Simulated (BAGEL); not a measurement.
**One shape, several levels: doublet CH6PSi**

We compute a comparison of 5 runs (UHF/STO-3G, ROHF/6-31G*, UHF/6-31G*, ROHF/def2-SVPD, UHF/def2-SVPD) of doublet CH6PSi. 

The results are computed with BAGEL 1.2.2.

**1. The structure to begin with**

CH6PSi has 9 atoms, charge 0, and is taken as a doublet. SMILES of the parent species: `[SiH3]C[PH-]`. Geometry: relaxed at GFN2-xTB. This is one conformer, not always the lowest. That shape belongs to the parent species and isn't relaxed for this state.

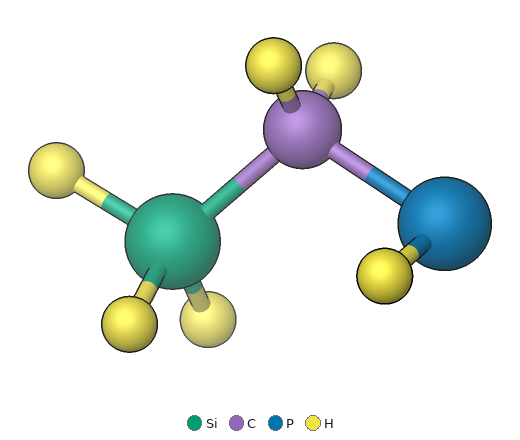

The structure, seen from a chosen angle (silicon teal, carbon purple, phosphorus blue, hydrogen yellow).

**2. The energy at UHF/STO-3G (density fitting with qzvpp-jkfit) (run 1)**

hf.json

```json
{ "bagel" : [

{
  "title" : "molecule",
  "basis" : "sto-3g",
  "df_basis" : "qzvpp-jkfit",
  "angstrom" : true,
  "geometry" : [
    { "atom" : "Si", "xyz" : [      -0.853540,       0.242740,      -0.615860 ] },
    { "atom" : "C", "xyz" : [       0.898270,      -0.137970,      -0.049350 ] },
    { "atom" : "P", "xyz" : [       0.828870,      -1.136870,       1.529700 ] },
    { "atom" : "H", "xyz" : [      -1.624840,      -0.963790,      -0.923120 ] },
    { "atom" : "H", "xyz" : [      -0.849130,       1.052440,      -1.867700 ] },
    { "atom" : "H", "xyz" : [      -1.597930,       1.064120,       0.349380 ] },
    { "atom" : "H", "xyz" : [       1.417680,      -0.764720,      -0.778630 ] },
    { "atom" : "H", "xyz" : [       1.502470,       0.760760,       0.100680 ] },
    { "atom" : "H", "xyz" : [       0.278150,      -0.116710,       2.254910 ] }
  ]
},

{
  "title" : "uhf",
  "nopen" : 1
},

{
  "title" : "print",
  "file" : "orbitals.molden",
  "orbitals" : true
}

]}
```

Run with:

```sh
$ BAGEL_NUM_THREADS=1 BAGEL hf.json > hf.out
```

The log of the run:

```text
* using 1 threads per process

  ===============================================================
  ===============================================================

  *** Geometry ***

  { "atom" : "Si", "xyz" : [     -1.612957,      0.458712,     -1.163807 ] },
  { "atom" : "C", "xyz" : [      1.697484,     -0.260726,     -0.093258 ] },
  { "atom" : "P", "xyz" : [      1.566337,     -2.148373,      2.890714 ] },
[... 5 lines of this table left out ...]
  { "atom" : "H", "xyz" : [      0.525627,     -0.220550,      4.261162 ] },

  Number of auxiliary basis functions:      439

  Since a DF basis is specified, we compute 2- and 3-index integrals:
    o Being stored without compression. Storage requirement is 0.003 GB

  Number of basis functions:       29
  Number of electrons      :       41

    * METHOD: MOLECULE                             0.11

  *** Open-shell HF ***

  === Nuclear Repulsion ===
   140.8355910715

      * DIIS with orbital gradients will be used.

  === UHF iteration (sto-3g) ===
      0       -663.36953712          0.01418104           0.02
      1       -663.39252782          0.00401558           0.02
      2       -663.39445764          0.00127510           0.02
[... 11 lines of this table left out ...]
     14       -663.39488568          0.00000001           0.02
    * SCF iteration converged.

    * S^2 (UHF) is 0.7572

    * Permanent dipole moment:
           (   -0.093160,    -0.076818,    -0.058667) a.u.

    * METHOD: UHF                                  0.43

    * METHOD: PRINT                                0.00

  ===============================================================
```

Wall time 0.66 s (1 thread of Arm Neoverse V2, shared host).

**3. A single-point energy at ROHF/6-31G(d) (density fitting with qzvpp-jkfit, spherical functions) (run 2)**

calc.json

```json
{ "bagel": [

{
  "title": "molecule",
  "basis": "6-31gs.json",
  "df_basis": "qzvpp-jkfit",
  "angstrom": true,
  "geometry": [
    { "atom": "Si", "xyz": [      -0.853540,       0.242740,      -0.615860 ] },
    { "atom": "C", "xyz": [       0.898270,      -0.137970,      -0.049350 ] },
    { "atom": "P", "xyz": [       0.828870,      -1.136870,       1.529700 ] },
    { "atom": "H", "xyz": [      -1.624840,      -0.963790,      -0.923120 ] },
    { "atom": "H", "xyz": [      -0.849130,       1.052440,      -1.867700 ] },
    { "atom": "H", "xyz": [      -1.597930,       1.064120,       0.349380 ] },
    { "atom": "H", "xyz": [       1.417680,      -0.764720,      -0.778630 ] },
    { "atom": "H", "xyz": [       1.502470,       0.760760,       0.100680 ] },
    { "atom": "H", "xyz": [       0.278150,      -0.116710,       2.254910 ] }
  ]
},

{
  "title": "rohf",
  "nopen": 1
},

{
  "title": "print",
  "file": "orbitals.molden",
  "orbitals": true
}

]}
```

The basis set 6-31G* is read from a file made from the Basis Set Exchange's data (not shown).

Run with:

```sh
$ BAGEL_NUM_THREADS=1 BAGEL calc.json > calc.out
```

The log of the run:

```text
* using 1 threads per process

  ===============================================================
  ===============================================================

  *** Geometry ***

  { "atom" : "Si", "xyz" : [     -1.612957,      0.458712,     -1.163807 ] },
  { "atom" : "C", "xyz" : [      1.697484,     -0.260726,     -0.093258 ] },
  { "atom" : "P", "xyz" : [      1.566337,     -2.148373,      2.890714 ] },
[... 5 lines of this table left out ...]
  { "atom" : "H", "xyz" : [      0.525627,     -0.220550,      4.261162 ] },

  Number of auxiliary basis functions:      439

  Since a DF basis is specified, we compute 2- and 3-index integrals:
    o Being stored without compression. Storage requirement is 0.014 GB

  Number of basis functions:       62
  Number of electrons      :       41

    * METHOD: MOLECULE                             0.15

  *** Open-shell HF ***

  === Nuclear Repulsion ===
   140.8355910715

      * DIIS with orbital gradients will be used.

  === ROHF iteration (6-31gs.json) ===
      0       -670.88821527          0.02386306           0.06
      1       -670.94702361          0.00871409           0.06
      2       -670.95457649          0.00409882           0.06
[... 13 lines of this table left out ...]
     16       -670.95656947          0.00000001           0.06
    * SCF iteration converged.

    * S^2 (ROHF) is 0.7500

    * Permanent dipole moment:
           (   -0.193350,    -0.319147,     0.111954) a.u.

    * METHOD: ROHF                                 1.09

    * METHOD: PRINT                                0.01

  ===============================================================
```

Run time: 1.4 s. Hardware: 1 thread of Arm Neoverse V2, shared host.

Runs 3 to 4 aren't shown in full; the table further down has their settings and results.

**4. The energy at UHF/def2-SVPD (density fitting with qzvpp-jkfit) (run 5)**

calc.json

```json
{ "bagel": [

{
  "title": "molecule",
  "basis": "def2-svpd.json",
  "df_basis": "qzvpp-jkfit",
  "angstrom": true,
  "geometry": [
    { "atom": "Si", "xyz": [   -0.853540,    0.242740,   -0.615860 ] },
    { "atom": "C", "xyz": [    0.898270,   -0.137970,   -0.049350 ] },
    { "atom": "P", "xyz": [    0.828870,   -1.136870,    1.529700 ] },
    { "atom": "H", "xyz": [   -1.624840,   -0.963790,   -0.923120 ] },
    { "atom": "H", "xyz": [   -0.849130,    1.052440,   -1.867700 ] },
    { "atom": "H", "xyz": [   -1.597930,    1.064120,    0.349380 ] },
    { "atom": "H", "xyz": [    1.417680,   -0.764720,   -0.778630 ] },
    { "atom": "H", "xyz": [    1.502470,    0.760760,    0.100680 ] },
    { "atom": "H", "xyz": [    0.278150,   -0.116710,    2.254910 ] }
  ]
},
{ "title": "uhf", "nopen": 1 },
{ "title": "print", "file": "orbitals.molden", "orbitals": true }

]}
```

The basis set def2-SVPD is read from a file made from the Basis Set Exchange's data (not shown).

Run with:

```sh
$ BAGEL_NUM_THREADS=1 BAGEL calc.json > calc.out
```

The log of the run:

```text
* using 1 threads per process

  ===============================================================
  ===============================================================

  *** Geometry ***

  { "atom" : "Si", "xyz" : [     -1.612957,      0.458712,     -1.163807 ] },
  { "atom" : "C", "xyz" : [      1.697484,     -0.260726,     -0.093258 ] },
  { "atom" : "P", "xyz" : [      1.566337,     -2.148373,      2.890714 ] },
[... 5 lines of this table left out ...]
  { "atom" : "H", "xyz" : [      0.525627,     -0.220550,      4.261162 ] },

  Number of auxiliary basis functions:      439

  Since a DF basis is specified, we compute 2- and 3-index integrals:
    o Being stored without compression. Storage requirement is 0.047 GB

  Number of basis functions:      116
  Number of electrons      :       41

    * METHOD: MOLECULE                             0.18

  *** Open-shell HF ***

  === Nuclear Repulsion ===
   140.8355910715

      * DIIS with orbital gradients will be used.

  === UHF iteration (def2-svpd.json) ===
      0       -670.67534460          0.02064864           0.12
      1       -670.76044682          0.01074605           0.12
      2       -670.77530367          0.00519881           0.12
[... 14 lines of this table left out ...]
     17       -670.78051451          0.00000001           0.12
    * SCF iteration converged.

    * S^2 (UHF) is 0.7690

    * Permanent dipole moment:
           (   -0.213042,    -0.283092,     0.108325) a.u.

    * METHOD: UHF                                  2.41

    * METHOD: PRINT                                0.02

  ===============================================================
```

It took 2.8 s on 1 thread of Arm Neoverse V2, shared host; peak memory 0.14 GiB.

**5. The series**

```
run                                                                level  energy (Eh)  dipole moment (D)   ⟨S²⟩  wall time
  1                        UHF/STO-3G (density fitting with qzvpp-jkfit)  -663.394886               0.34  0.757     0.66 s
  2  ROHF/6-31G* (density fitting with qzvpp-jkfit, spherical functions)  -670.956569               0.99  0.750      1.4 s
  3   UHF/6-31G* (density fitting with qzvpp-jkfit, spherical functions)  -670.960986               0.97  0.764      1.4 s
  4                    ROHF/def2-SVPD (density fitting with qzvpp-jkfit)  -670.775382               0.95  0.750        3 s
  5                     UHF/def2-SVPD (density fitting with qzvpp-jkfit)  -670.780515               0.94  0.769      2.8 s
```

**6. What came out**

| quantity | value |
| --- | --- |
| run 5: total energy | -670.78051 Eh |
| run 5: dipole moment | 0.94 D |
| run 5: ⟨S²⟩ | 0.769 |

In words: The dipole moment (its size) runs from 0.34 D (UHF/STO-3G) to 0.99 D (ROHF/6-31G*). The two ends differ in method and basis. In run 1 the basis is minimal, so the values are rough. All runs together took 9.1 s, the longest 3 s.
